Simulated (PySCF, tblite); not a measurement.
# BF3: metal-cation adducts, part 3 of 3

tblite 0.8.0 and PySCF 2.14.0. Atoms count from 0. Earlier steps stand in the parts before.

## 17. Single point (NaBF3+): wB97X-D3(BJ)/def2-TZVP

Geometry: PBE0-D3(BJ)/def2-SVP.

What the job is given:

```
{"job": {"kind": "sp", "xc": "wB97X", "basis": "def2-TZVP", "d3": "d3bj", "grid": 2}, "charge": 1, "multiplicity": 1}
F      1.265978    -0.474436     0.011630
B     -0.009849     0.002778     0.010341
F     -0.962390    -0.869354    -0.001871
F     -0.172520     1.283085     0.024555
Na     3.221284    -1.459389     0.083116
```

Standard output:

```text
coarse grid: 5968 points
cycle   1  E = -486.7326429251  dE =  6.976e-01  |g| = 7.670e-01  |ddm| = 1.784e+00
cycle   2  E = -486.7577785846  dE = -2.514e-02  |g| = 7.690e-01  |ddm| = 6.648e-01
cycle   3  E = -486.8337342091  dE = -7.596e-02  |g| = 4.666e-02  |ddm| = 2.687e-01
cycle   4  E = -486.8341243068  dE = -3.901e-04  |g| = 1.424e-02  |ddm| = 3.576e-02
cycle   5  E = -486.8341659526  dE = -4.165e-05  |g| = 6.180e-03  |ddm| = 1.287e-02
cycle   6  E = -486.8341712137  dE = -5.261e-06  |g| = 1.231e-03  |ddm| = 2.508e-03
final grid: 57336 points
cycle   7  E = -486.8489178713  dE = -1.412e-04  |g| = 9.654e-03  |ddm| = 3.671e-02
cycle   8  E = -486.8489191633  dE = -1.292e-06  |g| = 8.863e-03  |ddm| = 6.581e-03
cycle   9  E = -486.8489286078  dE = -9.445e-06  |g| = 5.148e-04  |ddm| = 2.926e-03
cycle  10  E = -486.8489286519  dE = -4.408e-08  |g| = 1.264e-04  |ddm| = 3.270e-04
cycle  11  E = -486.8489286552  dE = -3.281e-09  |g| = 3.037e-05  |ddm| = 9.906e-05
converged SCF energy = -486.8489286552
```

It took 3.2 s on 1 thread of Arm Neoverse V1, shared host.

## 18. Metal-cation adducts: wB97X-D3(BJ)/def2-TZVP

This step combines the energies above: geometries from PBE0-D3(BJ)/def2-SVP, zero-point and thermal terms from PBE0-D3(BJ)/def2-SVP.

What the job is given:

```
{"job": {"kind": "mc", "partners": ["Be2+", "Cu+", "Na+"], "geom": {"xc": "PBE0", "basis": "def2-SVP", "d3": "d3bj", "grid": 1}, "hess": 1, "level": {"xc": "wB97X", "basis": "def2-TZVP", "d3": "d3bj"}}, "charge": 0, "multiplicity": 1}
F      1.221924    -0.478856     0.018150
B      0.004460     0.001995    -0.011357
F     -1.020021    -0.811910    -0.079170
F     -0.185593     1.297581     0.027077
```

Output (the driver's rows laid out field by field):

```text
metal-cation adducts, wB97X-D3(BJ)/def2-TZVP // PBE0-D3(BJ)/def2-SVP

row 1
  formula                 BCuF3
  charge                  1
  multiplicity            1
  smiles                  FB(F)F.[Cu+]
  kept                    yes
  pieces                  1
  point_group             Cs
  partner                 Cu+
  start_atom              0
  bound_to                0 F 2.034
  nearest                 0 F 2.034
  parent_bonds_kept       yes
  electronic              66.7
  enthalpy                65.82
  free_energy             41.18
  partner_charge          0.924

row 2
  formula                 BF3Na
  charge                  1
  multiplicity            1
  smiles                  FB(F)F.[Na+]
  kept                    yes
  pieces                  1
  point_group             Cs
  partner                 Na+
  start_atom              0
  bound_to                0 F 2.191
  nearest                 0 F 2.191
  parent_bonds_kept       yes
  electronic              46.0
  enthalpy                45.02
  free_energy             21.98
  partner_charge          0.966
```

It took 2.7 min on 1 thread of Arm Neoverse V1, shared host.

Some single points behind these values are not shown above.

Energy given off on binding (kJ/mol, gas phase, 298 K for the thermal columns):

```
partner  nearest atom  electronic  enthalpy  free energy
    Cu+    F0, 2.03 Å        66.7      65.8         41.2
    Na+    F0, 2.19 Å        46.0      45.0         22.0
```

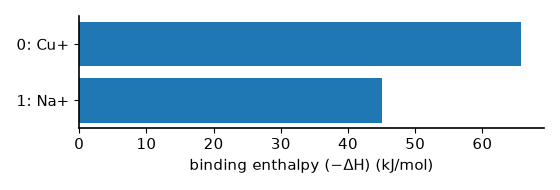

Energy given off on binding, as enthalpies.

## 19. Single point (BF3): LDA/6-31G*

Geometry: PBE0-D3(BJ)/def2-SVP.

What the job is given:

```
{"job": {"kind": "sp", "xc": "LDA", "basis": "6-31G*", "grid": 2}, "charge": 0, "multiplicity": 1}
F      1.221924    -0.478856     0.018150
B      0.004460     0.001995    -0.011357
F     -1.020021    -0.811910    -0.079170
F     -0.185593     1.297581     0.027077
```

Standard output:

```text
coarse grid: 4344 points
cycle   1  E = -322.2711133935  dE =  4.657e-01  |g| = 7.576e-01  |ddm| = 2.180e+00
cycle   2  E = -322.0712491740  dE =  1.999e-01  |g| = 1.374e+00  |ddm| = 1.038e+00
cycle   3  E = -322.3610317774  dE = -2.898e-01  |g| = 2.719e-02  |ddm| = 6.736e-01
cycle   4  E = -322.3611927051  dE = -1.609e-04  |g| = 9.402e-03  |ddm| = 3.244e-02
cycle   5  E = -322.3612102103  dE = -1.751e-05  |g| = 1.478e-03  |ddm| = 6.064e-03
cycle   6  E = -322.3612103941  dE = -1.839e-07  |g| = 1.051e-03  |ddm| = 1.128e-03
final grid: 46024 points
cycle   7  E = -322.3763970584  dE = -3.817e-05  |g| = 3.769e-03  |ddm| = 1.545e-02
cycle   8  E = -322.3763924031  dE =  4.655e-06  |g| = 6.632e-03  |ddm| = 5.087e-03
cycle   9  E = -322.3763992480  dE = -6.845e-06  |g| = 3.010e-04  |ddm| = 3.314e-03
cycle  10  E = -322.3763992571  dE = -9.125e-09  |g| = 1.798e-04  |ddm| = 2.412e-04
cycle  11  E = -322.3763992622  dE = -5.110e-09  |g| = 1.131e-05  |ddm| = 9.666e-05
converged SCF energy = -322.3763992622
```

Run time: 1.1 s. Hardware: 1 thread of Arm Neoverse V1, shared host.

## 20. Single point (CuBF3+): LDA/6-31G*

Geometry: PBE0-D3(BJ)/def2-SVP.

What the job is given:

```
{"job": {"kind": "sp", "xc": "LDA", "basis": "6-31G*", "grid": 2}, "charge": 1, "multiplicity": 1}
F      1.383320    -0.279412    -0.076353
B      0.104895     0.190493     0.114556
F     -0.826566    -0.704900     0.120690
F     -0.052116     1.454052     0.268294
Cu     2.415130    -2.014497    -0.326506
```

Standard output:

```text
coarse grid: 28520 points
cycle   1  E = -1930.4059624282  dE =  2.940e+01  |g| = 7.785e+00  |ddm| = 5.312e+00
cycle   2  E = -1770.7862888695  dE =  1.596e+02  |g| = 1.280e+01  |ddm| = 1.384e+01
cycle   3  E = -1951.6993301857  dE = -1.809e+02  |g| = 7.073e+00  |ddm| = 1.256e+01
cycle   4  E = -1956.9886847924  dE = -5.289e+00  |g| = 1.949e+00  |ddm| = 3.874e+00
cycle   5  E = -1937.8015992906  dE =  1.919e+01  |g| = 5.898e+00  |ddm| = 6.212e+00
cycle   6  E = -1958.4598558141  dE = -2.066e+01  |g| = 2.546e+00  |ddm| = 5.413e+00
cycle   7  E = -1957.2148546452  dE =  1.245e+00  |g| = 2.513e+00  |ddm| = 2.685e+00
cycle   8  E = -1959.2059132470  dE = -1.991e+00  |g| = 1.474e+00  |ddm| = 2.610e+00
cycle   9  E = -1957.4937599915  dE =  1.712e+00  |g| = 1.973e+00  |ddm| = 2.459e+00
cycle  10  E = -1957.4570427811  dE =  3.672e-02  |g| = 1.946e+00  |ddm| = 6.404e-01
cycle  11  E = -1957.6828665153  dE = -2.258e-01  |g| = 1.971e+00  |ddm| = 1.423e+00
cycle  12  E = -1959.4426787922  dE = -1.760e+00  |g| = 3.998e-01  |ddm| = 2.217e+00
cycle  13  E = -1959.4651641273  dE = -2.249e-02  |g| = 2.173e-01  |ddm| = 3.424e-01
cycle  14  E = -1959.4675254120  dE = -2.361e-03  |g| = 1.689e-01  |ddm| = 3.078e-01
cycle  15  E = -1959.4718875418  dE = -4.362e-03  |g| = 7.997e-02  |ddm| = 2.521e-01
cycle  16  E = -1959.4722775518  dE = -3.900e-04  |g| = 5.325e-02  |ddm| = 1.013e-01
cycle  17  E = -1959.4728037844  dE = -5.262e-04  |g| = 2.435e-02  |ddm| = 7.475e-02
cycle  18  E = -1959.4728905028  dE = -8.672e-05  |g| = 6.208e-03  |ddm| = 2.907e-02
cycle  19  E = -1959.4728951387  dE = -4.636e-06  |g| = 1.880e-03  |ddm| = 1.346e-02
final grid: 59064 points
cycle  20  E = -1959.4726194606  dE =  3.069e-05  |g| = 1.295e-02  |ddm| = 3.412e-02
cycle  21  E = -1959.4715326834  dE =  1.087e-03  |g| = 8.646e-02  |ddm| = 1.225e-01
cycle  22  E = -1959.4726269014  dE = -1.094e-03  |g| = 4.531e-03  |ddm| = 9.000e-02
cycle  23  E = -1959.4726514013  dE = -2.450e-05  |g| = 1.198e-03  |ddm| = 3.966e-02
cycle  24  E = -1959.4726515910  dE = -1.898e-07  |g| = 3.526e-04  |ddm| = 1.276e-03
cycle  25  E = -1959.4726516191  dE = -2.808e-08  |g| = 1.824e-05  |ddm| = 9.277e-04
cycle  26  E = -1959.4726516191  dE =  2.274e-12  |g| = 2.739e-05  |ddm| = 7.070e-05
converged SCF energy = -1959.4726516191
```

Wall time 8.4 s (1 thread of Arm Neoverse V1, shared host).

## 21. Single point (Cu+): LDA/6-31G*

Geometry: atom.

What the job is given:

```
{"job": {"kind": "sp", "xc": "LDA", "basis": "6-31G*", "grid": 2}, "charge": 1, "multiplicity": 1}
Cu     0.000000     0.000000     0.000000
```

Standard output:

```text
coarse grid: 7440 points
cycle   1  E = -1618.0064143691  dE =  1.892e+01  |g| = 5.367e+00  |ddm| = 3.976e+00
cycle   2  E = -1629.0790476926  dE = -1.107e+01  |g| = 6.240e+00  |ddm| = 5.190e+00
cycle   3  E = -1634.6793355700  dE = -5.600e+00  |g| = 4.443e+00  |ddm| = 1.731e+00
cycle   4  E = -1635.0638600951  dE = -3.845e-01  |g| = 4.139e+00  |ddm| = 1.508e-01
cycle   5  E = -1635.5091181388  dE = -4.453e-01  |g| = 3.713e+00  |ddm| = 1.901e-01
cycle   6  E = -1636.9214556866  dE = -1.412e+00  |g| = 1.029e+00  |ddm| = 9.536e-01
cycle   7  E = -1636.3300076510  dE =  5.914e-01  |g| = 1.680e+00  |ddm| = 2.197e+00
cycle   8  E = -1636.3429104997  dE = -1.290e-02  |g| = 1.656e+00  |ddm| = 2.092e+00
cycle   9  E = -1636.3431796226  dE = -2.691e-04  |g| = 1.641e+00  |ddm| = 2.092e+00
cycle  10  E = -1636.3461775585  dE = -2.998e-03  |g| = 1.632e+00  |ddm| = 2.093e+00
cycle  11  E = -1636.3180702820  dE =  2.811e-02  |g| = 1.716e+00  |ddm| = 2.092e+00
...
cycle 183  E = -1637.0233416047  dE = -1.962e-04  |g| = 6.464e-02  |ddm| = 6.964e-03
cycle 184  E = -1637.0232343503  dE =  1.073e-04  |g| = 7.389e-02  |ddm| = 3.103e-03
cycle 185  E = -1637.0233987586  dE = -1.644e-04  |g| = 6.459e-02  |ddm| = 5.235e-03
cycle 186  E = -1637.0234791149  dE = -8.036e-05  |g| = 6.136e-02  |ddm| = 4.601e-03
cycle 187  E = -1637.0235037690  dE = -2.465e-05  |g| = 6.174e-02  |ddm| = 3.269e-03
cycle 188  E = -1637.0235816667  dE = -7.790e-05  |g| = 5.783e-02  |ddm| = 4.088e-03
cycle 189  E = -1637.0236343155  dE = -5.265e-05  |g| = 5.580e-02  |ddm| = 3.763e-03
cycle 190  E = -1637.0236813397  dE = -4.702e-05  |g| = 5.395e-02  |ddm| = 3.538e-03
not converged; second-order solver
second-order solver failed: KeyError
SCF not converged, last energy = -1637.0236813397
```

It took 6.2 s on 1 thread of Arm Neoverse V1, shared host.

Diagnosis: After 190 cycles the gradient is still 5.4e-02. The remedy is to try a level shift, damping or smearing: with standard settings such a stall mostly means levels near the gap that swap their filling. Numbers printed on the way are no properties of the molecule.

## 22. Single point (NaBF₃+): LDA/6-31G*

Geometry: PBE0-D3(BJ)/def2-SVP.

What the job is given:

```
{"job": {"kind": "sp", "xc": "LDA", "basis": "6-31G*", "grid": 2}, "charge": 1, "multiplicity": 1}
F      1.265978    -0.474436     0.011630
B     -0.009849     0.002778     0.010341
F     -0.962390    -0.869354    -0.001871
F     -0.172520     1.283085     0.024555
Na     3.221284    -1.459389     0.083116
```

Standard output:

```text
coarse grid: 5968 points
cycle   1  E = -483.5367374121  dE =  6.866e-01  |g| = 7.187e-01  |ddm| = 2.182e+00
cycle   2  E = -483.3369551463  dE =  1.998e-01  |g| = 1.351e+00  |ddm| = 1.029e+00
cycle   3  E = -483.6200527958  dE = -2.831e-01  |g| = 6.322e-02  |ddm| = 6.703e-01
cycle   4  E = -483.6204447195  dE = -3.919e-04  |g| = 4.039e-02  |ddm| = 5.299e-02
cycle   5  E = -483.6206972203  dE = -2.525e-04  |g| = 4.273e-03  |ddm| = 2.137e-02
cycle   6  E = -483.6207011359  dE = -3.916e-06  |g| = 7.304e-04  |ddm| = 3.399e-03
final grid: 57336 points
cycle   7  E = -483.6244772940  dE = -5.719e-05  |g| = 2.750e-03  |ddm| = 1.796e-02
cycle   8  E = -483.6244771313  dE =  1.626e-07  |g| = 3.051e-03  |ddm| = 3.053e-03
cycle   9  E = -483.6244783588  dE = -1.228e-06  |g| = 1.290e-03  |ddm| = 2.147e-03
cycle  10  E = -483.6244786217  dE = -2.629e-07  |g| = 8.375e-05  |ddm| = 6.896e-04
cycle  11  E = -483.6244786224  dE = -6.604e-10  |g| = 5.474e-05  |ddm| = 6.731e-05
converged SCF energy = -483.6244786224
```

Run time: 2.3 s. Hardware: 1 thread of Arm Neoverse V1, shared host.

## 23. Metal-cation adducts: LDA/6-31G*

This step combines the energies above: geometries from PBE0-D3(BJ)/def2-SVP, zero-point and thermal terms from PBE0-D3(BJ)/def2-SVP.

What the job is given:

```
{"job": {"kind": "mc", "partners": ["Be2+", "Cu+", "Na+"], "geom": {"xc": "PBE0", "basis": "def2-SVP", "d3": "d3bj", "grid": 1}, "hess": 1, "level": {"xc": "LDA", "basis": "6-31G*"}}, "charge": 0, "multiplicity": 1}
F      1.221924    -0.478856     0.018150
B      0.004460     0.001995    -0.011357
F     -1.020021    -0.811910    -0.079170
F     -0.185593     1.297581     0.027077
```

Output (the driver's rows laid out field by field):

```text
metal-cation adducts, LDA/6-31G* // PBE0-D3(BJ)/def2-SVP

row 1
  formula                 BCuF3
  charge                  1
  multiplicity            1
  smiles                  FB(F)F.[Cu+]
  kept                    yes
  pieces                  1
  point_group             Cs
  partner                 Cu+
  start_atom              0
  bound_to                0 F 2.034
  nearest                 0 F 2.034
  parent_bonds_kept       yes

row 2
  formula                 BF3Na
  charge                  1
  multiplicity            1
  smiles                  FB(F)F.[Na+]
  kept                    yes
  pieces                  1
  point_group             Cs
  partner                 Na+
  start_atom              0
  bound_to                0 F 2.191
  nearest                 0 F 2.191
  parent_bonds_kept       yes
  electronic              67.04
  enthalpy                66.05
  free_energy             43.01
  partner_charge          0.962
```

Wall time 18 s (1 thread of Arm Neoverse V1, shared host).

Some single points behind these values are not shown above.

Warnings kept with the result: an SCF of a piece did not converge or was refused.

Energy given off on binding (kJ/mol, gas phase, 298 K for the thermal columns):

```
partner  nearest atom  electronic  enthalpy  free energy
    Cu+    F0, 2.03 Å           –         –            –
    Na+    F0, 2.19 Å        67.0      66.0         43.0
```

## 24. Outcome

What follows sums up all 3 parts.

| quantity | value |
| --- | --- |
| strongest single infrared mode (GFN2-xTB) | 1397 cm⁻¹, 537 km/mol |
| zero-point energy (GFN2-xTB) | 7.1 kcal/mol |
| point group | D3h |
| rotational constants (main isotopes) | 10.36, 10.31, 5.17 GHz |
| binding enthalpy (−ΔH), Cu+ (wB97X-D3(BJ)/def2-TZVP) | 65.8 kJ/mol |
| binding enthalpy (−ΔH), Na+ (wB97X-D3(BJ)/def2-TZVP) | 45.0 kJ/mol |
| binding enthalpy (−ΔH), Cu+ (LDA/6-31G*) | – kJ/mol |
| binding enthalpy (−ΔH), Na+ (LDA/6-31G*) | 66.0 kJ/mol |
| runs | 1 failed, 0 ended on unsound input |

**Reading.** No mode is imaginary among the 6: a minimum at this level. GFN2-xTB is a fitted tight-binding method: band positions and strengths are rough. Its intensities can rank the bands wrongly. Relaxing lowered the energy by 0.012 eV in 9 steps; the close pair that moved most is B1–F2, from 1.300 to 1.310 Å (PBE0/def2-SVP). At wB97X-D3(BJ)/def2-TZVP the binding enthalpy (−ΔH) runs from 45.0 kJ/mol (Na+) to 65.8 kJ/mol (Cu+).
